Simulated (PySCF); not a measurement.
## MgSiH3OF: frequency calculation

MgSiH3OF, computed with HF/6-31G**, RHF, sfX2C (PySCF 2.14.0).

The geometry was optimised with HF/6-31G** saddle symmetrised. Figures and captions count atoms from 1; the log counts them from 0 in places.

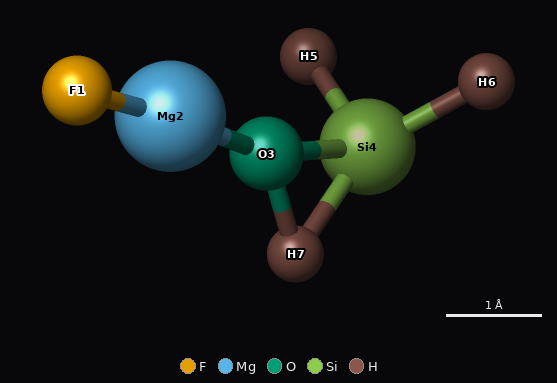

**Figure 1.** The structure (ball-and-stick view, seen at a tilt; atoms are numbered from 1 in the order of the input). Sticks mark near contacts. Bond lengths as drawn: F–Mg 1.72 Å, H–O 1.26 Å, H–Si 1.48 to 1.59 Å, Mg–O 1.82 Å and O–Si 1.79 Å.

Results in brief

| quantity | value |
| --- | --- |
| outcome | converged |
| total energy | −665.514097 hartree |
| basis functions | 83 |
| HOMO | −7.59 eV |
| LUMO | 0.52 eV |
| zero-point energy | 0.028806 hartree |
| dipole moment | 0.84 D |
| wavenumbers, lowest and highest | 2142i and 2293 cm⁻¹ |
| hardware | 1 thread of Arm Neoverse V1, 24 GiB of memory available, shared host |
| wall time | 1.8 min |
| peak memory | 0.29 GiB |

Input file (input.py)
```python
from pyscf import gto, scf, symm
from pyscf.hessian import thermo

mol = gto.M(
    atom='start.xyz',
    basis='6-31g**',
    verbose=3,
    max_memory=1860,
    cart=True,
)

hf = scf.RHF(mol)
hf = hf.sfx2c1e()
hf.kernel()

e_final = hf.e_tot
print('Final energy', e_final)
hess = hf.Hessian().kernel()
modes = thermo.harmonic_analysis(mol, hess)
thermo.dump_normal_mode(mol, modes)
symm.geom.TOLERANCE = 1e-3  # for the symmetry number
th = thermo.thermo(hf, modes['freq_au'], 350, 101325)
thermo.dump_thermo(mol, th)
```

File start.xyz
```
7

F     -0.932399    -2.534732     1.069854
Mg    -0.347899    -1.051345     0.418814
O      0.352234     0.455943    -0.313946
Si     0.675445     2.137786    -0.829715
H     -0.545406     2.632458    -1.524241
H      0.741676     2.973908     0.395474
H      1.355478     0.716594    -1.032916
```

Run as:
```bash
OMP_NUM_THREADS=1 python input.py
```

Log
```
converged SCF energy = -665.514096543041
Final energy -665.5140965430412
Mode                                 0                   1                   2
Irrep
Freq [cm^-1]                    -2142.4232             45.3016             73.4080
Reduced mass [au]                   1.0740              4.2077              8.4593
Force const [Dyne/A]               -2.9044              0.0051              0.0269
Char temp [K]                       0.0000             65.1789            105.6177
Normal mode                   x     y     z       x     y     z       x     y     z
       0   F                 0.00  0.00 -0.00    0.04  0.02  0.09    0.09 -0.07 -0.04
       1  Mg                -0.00 -0.00  0.00   -0.03 -0.01 -0.05   -0.08  0.03  0.04
       2   O                 0.04 -0.01 -0.02   -0.07 -0.03 -0.13   -0.12  0.05  0.05
       3  Si                 0.01  0.03 -0.01    0.03  0.01  0.06    0.06 -0.01 -0.03
       4   H                -0.09 -0.04  0.08    0.19  0.05 -0.19    0.14  0.07 -0.11
       5   H                -0.11 -0.04  0.07   -0.27 -0.08  0.14    0.10  0.06 -0.08
       6   H                -0.55 -0.60  0.48    0.09  0.03  0.12   -0.06 -0.08  0.08
Mode                                 3                   4                   5
Irrep
Freq [cm^-1]                      158.4018            180.8258            388.8193
Reduced mass [au]                  11.6517             10.4542             10.3432
Force const [Dyne/A]                0.1722              0.2014              0.9213
Char temp [K]                     227.9049            260.1681            559.4244
Normal mode                   x     y     z       x     y     z       x     y     z
       0   F                -0.05 -0.01 -0.08    0.06 -0.01 -0.04    0.04  0.11 -0.05
       1  Mg                 0.08  0.02  0.13   -0.10  0.09  0.05    0.04  0.06 -0.04
       2   O                -0.07 -0.02 -0.10    0.12 -0.06 -0.06   -0.06  0.00  0.04
       3  Si                 0.00  0.00  0.00   -0.02 -0.03  0.02   -0.02 -0.11  0.03
       4   H                 0.08  0.05 -0.10   -0.08 -0.08  0.07   -0.02 -0.10  0.03
       5   H                -0.11 -0.06  0.06   -0.08 -0.08  0.06   -0.02 -0.10  0.03
       6   H                 0.00  0.00  0.00    0.09  0.03 -0.07   -0.06 -0.15  0.07
Mode                                 6                   7                   8
Irrep
Freq [cm^-1]                      692.6712            759.4991            761.2248
Reduced mass [au]                   1.1079             10.3830              1.0702
Force const [Dyne/A]                0.3132              3.5288              0.3654
Char temp [K]                     996.5996           1092.7501           1095.2330
Normal mode                   x     y     z       x     y     z       x     y     z
       0   F                 0.00 -0.00  0.00    0.04  0.11 -0.05    0.01  0.01 -0.00
       1  Mg                -0.00 -0.00 -0.00   -0.02 -0.05  0.02   -0.00 -0.01  0.00
       2   O                 0.02  0.01  0.03   -0.03 -0.16  0.04    0.03 -0.01  0.05
       3  Si                -0.03 -0.01 -0.04    0.00  0.06 -0.01    0.00  0.01  0.00
       4   H                 0.17  0.57  0.03    0.03  0.05 -0.04    0.24  0.19 -0.31
       5   H                 0.05 -0.53  0.31    0.12  0.10 -0.06   -0.33 -0.21  0.15
       6   H                 0.22  0.06  0.33    0.02  0.07  0.08   -0.42 -0.10 -0.62
Mode                                 9                  10                  11
Irrep
Freq [cm^-1]                      898.8997            934.5226           1078.9607
Reduced mass [au]                   1.4323              4.8990              1.0672
Force const [Dyne/A]                0.6819              2.5208              0.7320
Char temp [K]                    1293.3165           1344.5699           1552.3842
Normal mode                   x     y     z       x     y     z       x     y     z
       0   F                 0.01  0.03 -0.01   -0.03 -0.08  0.03    0.00  0.00 -0.00
       1  Mg                -0.02 -0.04  0.02    0.05  0.11 -0.05   -0.00 -0.01  0.00
       2   O                 0.05  0.05 -0.04   -0.02 -0.12  0.03    0.01  0.02 -0.01
       3  Si                -0.04 -0.04  0.03   -0.02  0.01  0.01   -0.03  0.02  0.02
       4   H                 0.30  0.46 -0.22    0.15  0.17 -0.16    0.12 -0.43 -0.52
       5   H                 0.23  0.42 -0.29    0.18  0.17 -0.12    0.59 -0.30  0.17
       6   H                -0.04 -0.13  0.05   -0.07 -0.05  0.06   -0.05 -0.02  0.04
Mode                                12                  13                  14
Irrep
Freq [cm^-1]                     2110.2864           2268.7481           2292.6994
Reduced mass [au]                   1.0334              1.0476              1.0416
Force const [Dyne/A]                2.7114              3.1771              3.2260
Char temp [K]                    3036.2322           3264.2234           3298.6840
Normal mode                   x     y     z       x     y     z       x     y     z
       0   F                 0.00 -0.00  0.00    0.00  0.00 -0.00   -0.00 -0.00  0.00
       1  Mg                -0.00  0.00  0.00   -0.00 -0.00  0.00    0.00  0.00 -0.00
       2   O                 0.02  0.00 -0.01    0.00  0.00  0.00    0.00 -0.00  0.00
       3  Si                 0.01 -0.02 -0.00   -0.03  0.01 -0.02    0.01 -0.02 -0.02
       4   H                 0.10 -0.02  0.05    0.78 -0.31  0.45   -0.17  0.06 -0.12
       5   H                -0.00 -0.04 -0.09   -0.01  0.12  0.18    0.06  0.53  0.79
       6   H                -0.59  0.73  0.27    0.03 -0.06 -0.02   -0.06  0.09  0.01
temperature 350.0000 [K]
pressure 101325.00 [Pa]
Rotational constants [GHz] 74.38001 1.32842 1.32392
Symmetry number 1
Zero-point energy (ZPE) 0.02881 [Eh]   75629.519 [J/mol]
                           tot       elec      trans        rot        vib
Entropy [J/mol/K]       352.539      0.000    168.256    107.900     76.383
Cv [J/mol/K]             84.345      0.000     12.472     12.472     59.401
Cp [J/mol/K]             92.659      0.000     20.786     12.472     59.401
Internal energy [J/mol]                      4365.091   4365.091  88003.490
Internal energy [Eh]   -665.47725  -665.51410
Enthalpy [J/mol]                             7275.152   4365.091  88003.490
Enthalpy [Eh]          -665.47614
Gibbs free energy [J/mol]                  -51614.346 -33400.069  61269.577
Gibbs free energy [Eh] -665.52314
```

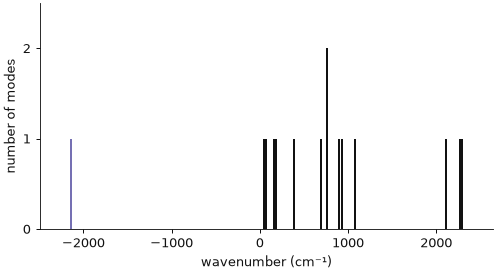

**Figure 2.** Harmonic vibrational wavenumbers from the force constants; neighbouring modes closer than 20 cm⁻¹ are counted in one stick, and imaginary ones are drawn at negative wavenumbers. 15 modes from 2142i to 2293 cm⁻¹, 1 imaginary beyond 8i (2142i cm⁻¹): a first-order saddle point, if the geometry is stationary.

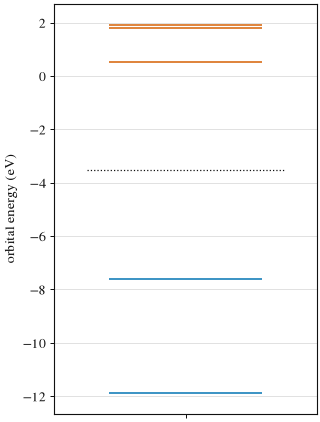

**Figure 3.** Orbital energies near the frontier; the dotted line parts filled from empty levels, and levels within 0.02 eV of each other stand side by side. Highest filled −7.59 eV, lowest empty 0.52 eV, 8.11 eV apart.
